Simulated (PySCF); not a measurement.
C₃H₇F₃Si₂: NMR shielding calculation

- system: C₃H₇F₃Si₂
- method: GIAO PBE0/pcSseg-1 NMR shielding, non-relativistic, gas phase (PySCF 2.14.0)

The geometry comes from this level: GFN2-xTB. Figures and captions count atoms from 1; the log counts them from 0 in places.

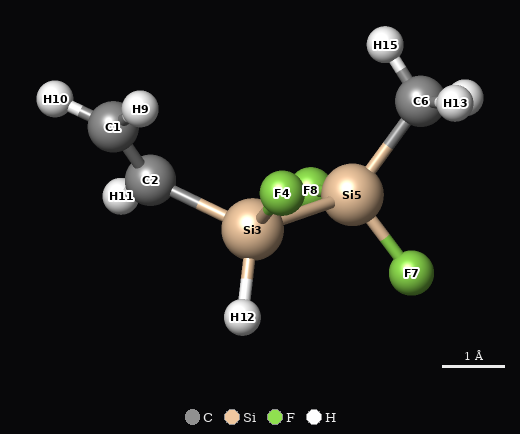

Figure 1. The structure as given in the input (ball-and-stick view, seen at a tilt; atoms are numbered from 1 in the order of the input).

**Key numbers**

```json
{"quantity": "outcome", "value": "converged"}
{"quantity": "total energy", "value": "−996.487927 hartree"}
{"quantity": "HOMO", "value": "−8.14 eV"}
{"quantity": "LUMO", "value": "−0.98 eV"}
{"quantity": "dipole moment", "value": "2.05 D"}
{"quantity": "isotropic shielding, C", "value": "41.4 to 184.0 ppm"}
{"quantity": "isotropic shielding, Si", "value": "327.8 to 346.9 ppm"}
{"quantity": "isotropic shielding, F", "value": "319.0 to 418.4 ppm"}
{"quantity": "isotropic shielding, H", "value": "25.0 to 31.4 ppm"}
{"quantity": "hardware", "value": "1 CPU thread, shared host"}
{"quantity": "wall time", "value": "25 s"}
{"quantity": "peak memory", "value": "0.9 GiB"}
```

**The input**
```
{"job": {"xc": "PBE0", "basis": "pcSseg-1", "kind": "nmr", "pop": false}, "charge": 0, "multiplicity": 1}
C     -2.258589     1.200199    -1.383348
C     -1.934104     0.077389    -0.757957
Si    -0.996952     0.014851     0.871533
F     -0.698347     1.552662     1.292686
Si     1.039194    -1.016582     0.683452
C      2.624644    -0.085322     0.238080
F      1.333292    -1.862604     2.023287
F      0.891898    -2.247109    -0.349652
H     -2.005538     2.163640    -0.972011
H     -2.789165     1.212170    -2.323134
H     -2.210153    -0.865693    -1.213648
H     -1.868787    -0.449165     1.952129
H      2.832059     0.710487     0.947835
H      3.477165    -0.761522     0.238030
H      2.558970     0.364587    -0.748655
```

The first line tells a small driver script what to run in PySCF; the rest is the geometry in Å.

Run as:
```bash
OMP_NUM_THREADS=1 python <driver script> task.json out
```

**What the program printed**
```
coarse grid: 14104 points
cycle   1  E = -996.2655409851  dE =  6.461e-01  |g| = 9.559e-01  |ddm| = 3.497e+00
cycle   2  E = -996.0879178679  dE =  1.776e-01  |g| = 1.455e+00  |ddm| = 1.736e+00
cycle   3  E = -996.4240485910  dE = -3.361e-01  |g| = 9.322e-02  |ddm| = 1.093e+00
cycle   4  E = -996.4256187917  dE = -1.570e-03  |g| = 4.268e-02  |ddm| = 9.870e-02
cycle   5  E = -996.4260138448  dE = -3.951e-04  |g| = 1.330e-02  |ddm| = 3.680e-02
cycle   6  E = -996.4260546666  dE = -4.082e-05  |g| = 2.992e-03  |ddm| = 1.097e-02
cycle   7  E = -996.4260571743  dE = -2.508e-06  |g| = 3.273e-04  |ddm| = 3.299e-03
final grid: 129896 points
cycle   8  E = -996.4879157363  dE = -3.318e-05  |g| = 6.651e-03  |ddm| = 1.845e-02
cycle   9  E = -996.4879123046  dE =  3.432e-06  |g| = 7.481e-03  |ddm| = 1.087e-02
cycle  10  E = -996.4879269276  dE = -1.462e-05  |g| = 4.538e-04  |ddm| = 6.171e-03
cycle  11  E = -996.4879269586  dE = -3.096e-08  |g| = 2.470e-04  |ddm| = 6.166e-04
cycle  12  E = -996.4879269722  dE = -1.366e-08  |g| = 5.825e-05  |ddm| = 2.102e-04
cycle  13  E = -996.4879269729  dE = -7.119e-10  |g| = 1.788e-05  |ddm| = 5.107e-05
```

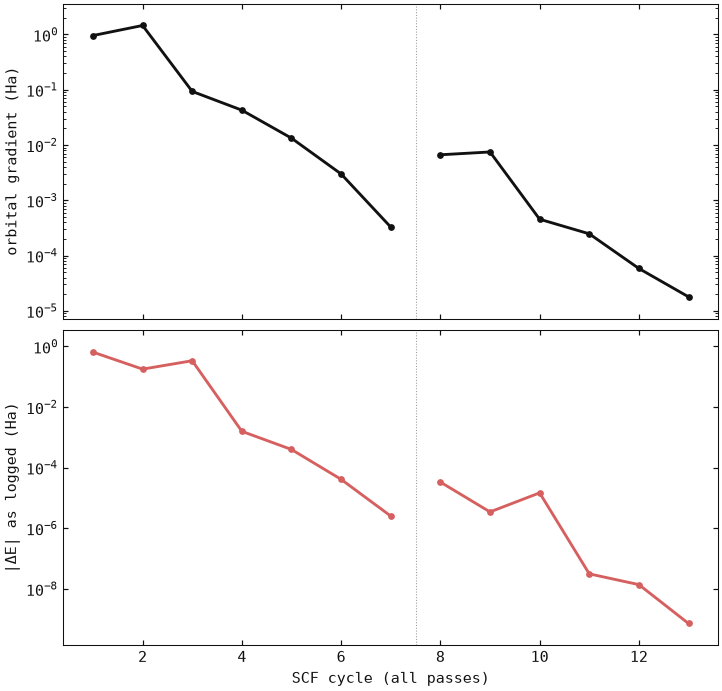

Figure 2. Convergence of the self-consistent field: orbital gradient and size of the energy change against the SCF cycle. The dotted line marks the change from a coarse to the final integration grid. The first 7 cycles use a coarse grid, the final grid takes over at cycle 8, and the field converges after 13 cycles in all.

```
converged SCF energy = -996.4879269729

GIAO shielding tensors (ppm)
atom      isotropic    diamagn.    paramagn.     s11        s22        s33       span
  0 C       41.357     253.332    -211.975    -87.820     35.612    176.280    264.101
  1 C       49.034     264.490    -215.456    -62.271     45.471    163.902    226.173
  2 Si     346.881     880.401    -533.520    297.728    318.311    424.605    126.876
  3 F      418.430     472.493     -54.063    375.266    420.751    459.272     84.006
  4 Si     327.782     877.468    -549.685    275.618    312.111    395.618    120.000
  5 C      183.980     257.389     -73.408    175.650    178.501    197.790     22.140
  6 F      319.201     467.800    -148.599    233.393    344.606    379.602    146.209
  7 F      318.975     472.335    -153.361    235.579    337.700    383.645    148.066
  8 H       25.302      31.789      -6.487     21.410     24.520     29.976      8.565
  9 H       25.021      28.530      -3.509     21.727     24.838     28.497      6.770
 10 H       25.550      31.956      -6.406     23.618     25.203     27.830      4.212
 11 H       26.000      28.873      -2.873     23.377     24.224     30.398      7.020
 12 H       31.239      31.155       0.084     27.281     28.748     37.688     10.407
 13 H       30.876      27.982       2.894     26.606     28.008     38.015     11.408
 14 H       31.368      33.403      -2.035     27.384     29.003     37.717     10.333
```

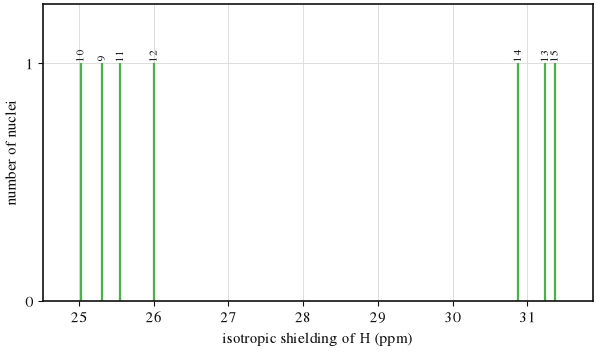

Figure 3. Isotropic shieldings of the hydrogen nuclei in this fixed geometry, labelled by atom number; shielding grows to the right, so chemical shift grows to the left. The least shielded is H10 (25.0 ppm), the most shielded H15 (31.4 ppm).

Hardware used: one thread of Intel Xeon at 2.8 GHz. The machine was shared with other jobs.
